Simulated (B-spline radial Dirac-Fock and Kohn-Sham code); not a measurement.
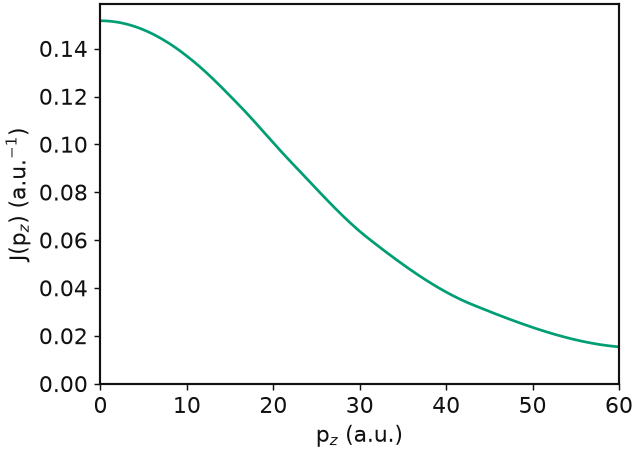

Figure. The total Compton profile J(pz). It refers to U⁸²⁺. Level of theory: the impulse approximation on the Dirac–Fock momentum density (average of configuration); calculated with a B-spline radial code.

J(0) = 0.152 a.u.⁻¹; the profile falls to half at pz ≈ 27 a.u. and is 0.151 at 2.1 a.u. and 0.149 at 4.1 a.u. Its area over all pz is the number of electrons, 10.
